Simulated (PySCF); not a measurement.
**Two runs on C3H8BNSi**

System: C3H8BNSi, SMILES CC#CB[SiH2]N.
Method of run A: TDDFT LDA/def2-SVPD, vertical, gas phase, core orbitals frozen in the response (PySCF 2.14.0).

The geometry comes from this level: PBE0-D3(BJ)/def2-SVP. Text and figures count atoms from 1; the logs count them from 0 in places.

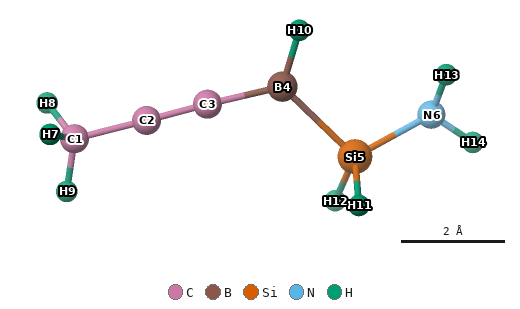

Figure 1. The structure as given in the input (ball-and-stick view, seen at a tilt; atoms are numbered from 1 in the order of the input).

## The input, run A
```
{"job": {"kind": "uv", "xc": "LDA", "basis": "def2-SVPD", "ip": true}, "charge": 0, "multiplicity": 1}
C     -3.556801     0.373356    -0.165194
C     -2.131768     0.621608    -0.215000
C     -0.927824     0.847244    -0.263416
B      0.551210     1.073737    -0.309504
Si     1.841190    -0.362445     0.270801
N      3.403436    -0.064510    -0.435406
H     -4.046247     1.084754     0.519362
H     -4.004932     0.523564    -1.160702
H     -3.791892    -0.648867     0.169696
H      0.969158     2.160567    -0.648679
H      1.800726    -0.368937     1.783868
H      1.411038    -1.738371    -0.136802
H      3.750168     0.888457    -0.441371
H      4.163477    -0.714781    -0.268399
```

The first line tells a small driver script what to run in PySCF; the rest is the geometry in Å.

Launched with:
```bash
OMP_NUM_THREADS=1 python <driver script> task.json out
```

Hardware: 1 CPU thread, shared host.

## Output (run A)
```
coarse grid: 11992 points
cycle   1  E = -484.7481925576  dE =  2.723e-01  |g| = 6.459e-01  |ddm| = 1.472e+01
cycle   2  E = -484.4376453130  dE =  3.105e-01  |g| = 1.257e+00  |ddm| = 3.517e+00
cycle   3  E = -484.8246052211  dE = -3.870e-01  |g| = 3.381e-01  |ddm| = 2.177e+00
cycle   4  E = -484.8527789042  dE = -2.817e-02  |g| = 1.388e-01  |ddm| = 6.676e-01
cycle   5  E = -484.8577880466  dE = -5.009e-03  |g| = 5.179e-02  |ddm| = 2.636e-01
cycle   6  E = -484.8584687232  dE = -6.807e-04  |g| = 1.188e-02  |ddm| = 1.013e-01
cycle   7  E = -484.8585111986  dE = -4.248e-05  |g| = 4.454e-03  |ddm| = 5.382e-02
cycle   8  E = -484.8585171044  dE = -5.906e-06  |g| = 6.949e-04  |ddm| = 1.017e-02
final grid: 110728 points
cycle   9  E = -484.9465110084  dE = -3.072e-05  |g| = 4.596e-03  |ddm| = 1.883e-01
cycle  10  E = -484.9464971511  dE =  1.386e-05  |g| = 8.780e-03  |ddm| = 2.119e-02
cycle  11  E = -484.9465140825  dE = -1.693e-05  |g| = 2.674e-03  |ddm| = 1.289e-02
cycle  12  E = -484.9465159173  dE = -1.835e-06  |g| = 6.774e-04  |ddm| = 4.267e-03
cycle  13  E = -484.9465160307  dE = -1.134e-07  |g| = 2.285e-04  |ddm| = 1.274e-03
cycle  14  E = -484.9465160440  dE = -1.332e-08  |g| = 2.294e-05  |ddm| = 3.752e-04
cycle  15  E = -484.9465160442  dE = -1.544e-10  |g| = 6.190e-06  |ddm| = 9.979e-05
converged SCF energy = -484.9465160442

Static polarisability (au): isotropic 100.892, principal 70.674 81.746 150.255

Singlet excitations
state   eV       nm        f      main configurations
  1   2.4543    505.2   0.00231   H->L 0.98
  2   2.8875    429.4   0.00045   H-1->L 0.98
  3   4.4286    280.0   0.01321   H-3->L 0.88, H-2->L 0.09
  4   4.6609    266.0   0.13969   H-2->L 0.64, H-4->L 0.16, H-3->L 0.10
  5   5.0867    243.7   0.02078   H-4->L 0.78, H-2->L 0.11
  6   5.4103    229.2   0.02261   H->L+1 0.84
  7   5.5787    222.2   0.03107   H->L+2 0.78, H-1->L+1 0.15
  8   5.6238    220.5   0.00002   H->L+3 0.99
  9   5.8883    210.6   0.01631   H-1->L+1 0.52, H-1->L+2 0.41
 10   5.9737    207.6   0.00793   H-5->L 0.96

Triplet excitations (Tamm-Dancoff, eV): 2.2301 2.6762 3.5378 4.0745
Vertical ionisation energy (delta-SCF) = 8.3246 eV
Vertical electron affinity (delta-SCF) = 0.7589 eV
```

For run B the input was changed thus:
```diff
-"xc": "LDA"
+"xc": "B3LYP"
```

Predict how the results change.

The total energies belong to different methods, so their difference says nothing on which is more stable or more accurate. The HOMO goes from −5.72 to −6.69 eV. The LUMO goes from −3.38 to −2.43 eV. The dipole moment goes from 1.57 to 1.40 D. The lowest excitation goes from 2.45 to 3.07 eV. The strongest computed line goes from 4.66 to 4.99 eV (the strongest in each run, whichever transition that is). The functional changes from LDA to B3LYP. Exact exchange removes part of the self-interaction error of semilocal functionals, which pushes filled and empty levels apart. The SCF takes 14 iterations against 15.

## Output (run B)
```
coarse grid: 11992 points
cycle   1  E = -487.8417718743  dE =  3.327e-01  |g| = 5.357e-01  |ddm| = 1.228e+01
cycle   2  E = -487.7474388741  dE =  9.433e-02  |g| = 8.162e-01  |ddm| = 2.752e+00
cycle   3  E = -487.9060789634  dE = -1.586e-01  |g| = 1.716e-01  |ddm| = 1.406e+00
cycle   4  E = -487.9129784262  dE = -6.899e-03  |g| = 7.022e-02  |ddm| = 3.155e-01
cycle   5  E = -487.9142333639  dE = -1.255e-03  |g| = 2.136e-02  |ddm| = 1.203e-01
cycle   6  E = -487.9143513098  dE = -1.179e-04  |g| = 3.688e-03  |ddm| = 4.183e-02
cycle   7  E = -487.9143553207  dE = -4.011e-06  |g| = 1.139e-03  |ddm| = 1.960e-02
final grid: 110728 points
cycle   8  E = -487.9857465172  dE = -2.255e-05  |g| = 4.687e-03  |ddm| = 2.058e-01
cycle   9  E = -487.9857388159  dE =  7.701e-06  |g| = 7.199e-03  |ddm| = 2.378e-02
cycle  10  E = -487.9857515902  dE = -1.277e-05  |g| = 1.653e-03  |ddm| = 1.132e-02
cycle  11  E = -487.9857522877  dE = -6.974e-07  |g| = 2.810e-04  |ddm| = 2.769e-03
cycle  12  E = -487.9857523052  dE = -1.754e-08  |g| = 1.054e-04  |ddm| = 5.611e-04
cycle  13  E = -487.9857523080  dE = -2.766e-09  |g| = 1.935e-05  |ddm| = 1.836e-04
cycle  14  E = -487.9857523081  dE = -1.157e-10  |g| = 5.778e-06  |ddm| = 4.596e-05
converged SCF energy = -487.9857523081

Static polarisability (au): isotropic 94.458, principal 67.780 77.315 138.279

Singlet excitations
state   eV       nm        f      main configurations
  1   3.0696    403.9   0.00097   H->L 0.83, H-1->L 0.16
  2   3.7631    329.5   0.00261   H-1->L 0.83, H->L 0.16
  3   4.9447    250.7   0.05852   H-3->L 0.55, H-2->L 0.38
  4   4.9944    248.2   0.08728   H-2->L 0.47, H-3->L 0.43
  5   5.9388    208.8   0.01427   H->L+1 0.65, H->L+2 0.17, H-1->L+1 0.09
  6   5.9971    206.7   0.03080   H-4->L 0.93
  7   6.1881    200.4   0.00054   H->L+2 0.63, H->L+1 0.22, H-1->L+1 0.09
  8   6.5093    190.5   0.01378   H-1->L+1 0.59, H-1->L+2 0.17, H->L+2 0.12
  9   6.6334    186.9   0.07750   H->L+3 0.37, H-5->L 0.28, H-1->L+2 0.14
 10   6.6508    186.4   0.01635   H-5->L 0.56, H->L+3 0.13, H-1->L+2 0.10

Triplet excitations (Tamm-Dancoff, eV): 2.6680 3.5668 3.6936 4.4485
Vertical ionisation energy (delta-SCF) = 8.6098 eV
Vertical electron affinity (delta-SCF) = 0.5647 eV
```

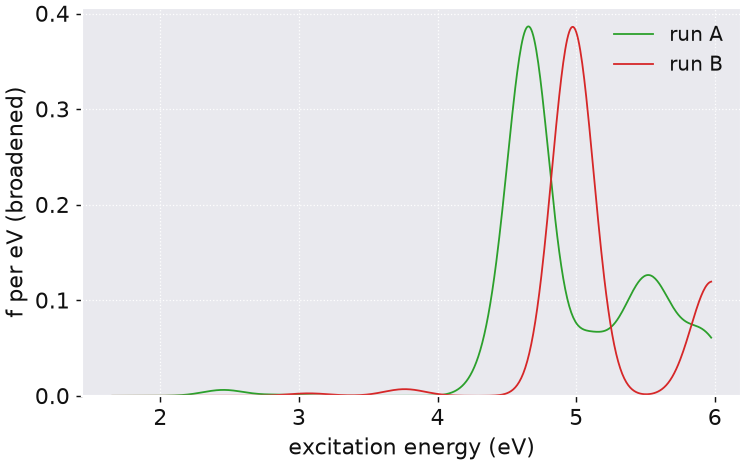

Figure 2. Absorption of the two runs from their computed states, each broadened by a Gaussian of 0.35 eV full width; the range ends where the shorter list of states ends.

## The two runs side by side

```csv
quantity,run A,run B
outcome,converged,converged
total energy (hartree),−484.946516,−487.985752
HOMO (eV),−5.72,−6.69
LUMO (eV),−3.38,−2.43
dipole moment (D),1.57,1.40
lowest excitation (eV),2.45,3.07
SCF iterations,15,14
strongest computed line (eV),4.66,4.99
basis functions,188,188
wall time (shared host),80 s,2.2 min
```

Hardware used for the timed runs behind this: one thread of Arm Neoverse V1. The machines were shared with other jobs.
